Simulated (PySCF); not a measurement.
GeH$_{6}$S: frequency calculation

The run: frequency calculation of GeH$_{6}$S. Method and program: RKS PBE0-D4/def2-SVP, density fitting (PySCF 2.14.0).

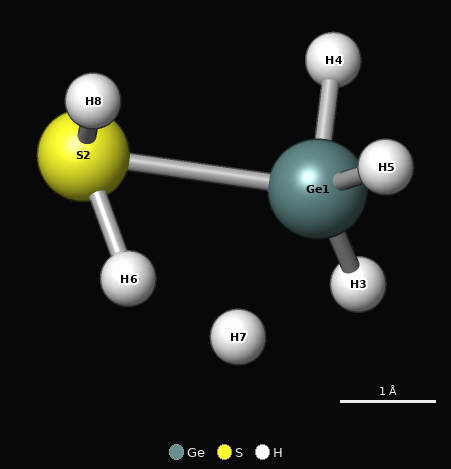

Fig. 1: The structure as given in the input (ball-and-stick view, seen at a tilt; atoms are numbered from 1 in the order of the input). Sticks mark near contacts.

### Input
```python
import json, numpy as np
from pyscf import gto, scf, dft, mp, cc
EV, BOHR = 27.211386245988, 0.529177210903
mol = gto.M(atom="""
Ge -0.530100 -0.660800 -0.153000
S 1.463200 0.489300 0.804500
H -0.221700 -1.529500 -1.336400
H -0.529800 -1.651500 1.034100
H -1.826100 0.084700 0.035900
H 0.980000 1.055100 -0.497700
H -0.027000 0.861600 -1.348000
H 0.691500 1.350900 1.460600
""", basis="def2-svp", charge=0, spin=0, max_memory=7225, verbose=0)
def mean_field(mol, dm=None):
    mf = dft.RKS(mol, xc="pbe0").density_fit()
    mf.conv_tol = 1e-9; mf.grids.level = 4
    mf.kernel(dm0=dm)
    if not mf.converged: mf = mf.newton().run(mf.mo_coeff, mf.mo_occ)
    assert mf.converged
    return mf
def d4(mol):
    from pyscf.dispersion.dftd4 import DFTD4Dispersion
    real = gto.M(atom=[(mol.atom_pure_symbol(i), mol.atom_coord(i)) for i in range(8)], unit='B', charge=mol.charge, spin=None, basis='def2-svp', verbose=0)
    r = DFTD4Dispersion(real, xc="pbe0", atm=True).get_dispersion(grad=True); return r["energy"], r["gradient"]
def energy_and_gradient(mol, dm=None):
    mf = mean_field(mol, dm); e, g = d4(mol)
    return mf, (mf.e_tot + e) * EV, (mf.nuc_grad_method().kernel()[:8] + g) * EV / BOHR
out = {}
from pyscf.hessian import thermo
mf = mean_field(mol); n = mol.natm; h = mf.Hessian().kernel(); x0 = mol.atom_coords()
for i in range(n):
    for a in range(3):
        g = []
        for s in (1, -1):
            x = x0.copy(); x[i, a] += s * 0.005; g.append(d4(mol.set_geom_(x, unit='B', inplace=False))[1])
        h[i, :, a, :] += (g[0] - g[1]) / 0.01
for i in range(n): h[i, i] -= h[i].sum(0)  # translational sum rule: the analytic Hessian lacks the grid's response
w = thermo.harmonic_analysis(mol, h, imaginary_freq=False)['freq_wavenumber']; r = w[w > 0] * 1.239842e-4; T = [298.15, 498.15, 698.15, 898.15]
print("Vibrations: " + " ".join(f"{a:.2f}" for a in w) + f" cm⁻¹, zero-point energy {r.sum() / 2:.6f} eV")
A = [r.sum() / 2 + 8.617333e-5 * t * np.log(1 - np.exp(-r / 8.617333e-5 / t)).sum() for t in T]
out.update(energy=(mf.e_tot + d4(mol)[0]) * EV, converged=True, hessian=(h.transpose(0, 2, 1, 3).reshape(3 * n, -1) * EV / BOHR**2).round(5).tolist(), temperatures=T, free_energy=A)
out['s2'] = mf.spin_square()[0]; out['nelec'] = mol.nelec
print(f"Total energy {out['energy']:.6f} eV, <S^2> {out['s2']:.4f}")
json.dump(out, open("out.json", "w"), default=float)
```

Command:
```bash
OMP_NUM_THREADS=4 python run.py
```

### Output
```
Vibrations: -1457.13 -255.54 222.62 253.49 410.07 538.71 655.67 758.84 799.16 898.88 973.25 1105.45 1247.69 1574.42 2116.21 2290.59 2344.94 2871.50 cm⁻¹, zero-point energy 1.181663 eV
Total energy -67426.789816 eV, <S^2> 0.0000
```

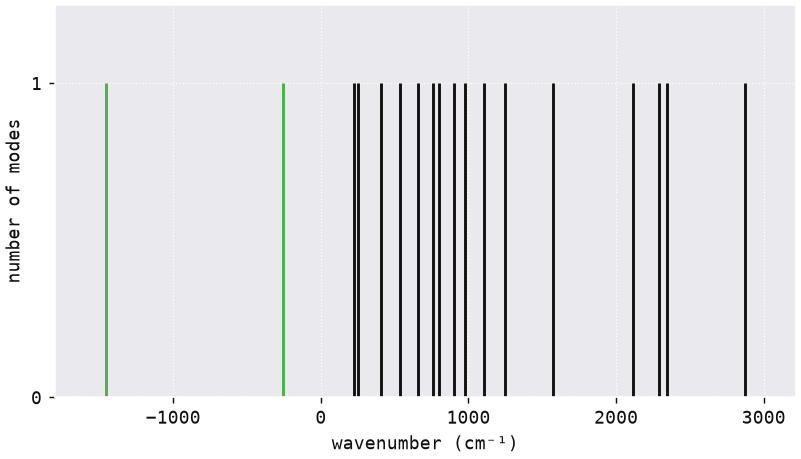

Fig. 2: Harmonic vibrational wavenumbers from the force constants; neighbouring modes closer than 20 cm⁻¹ are counted in one stick, and imaginary ones are drawn at negative wavenumbers. 18 modes from 1457i to 2871 cm⁻¹, 2 imaginary beyond 8i (1457i, 256i cm⁻¹): not a minimum.

### Results in brief

| quantity | value |
| --- | --- |
| outcome | converged |
| total energy | −67426.7898 eV |
| hardware | 4 threads of Intel Xeon, 31 GiB of memory available, shared host |
| wall time | 30 s (CPU time 1.7 min) |
| peak memory | 1.2 GiB |
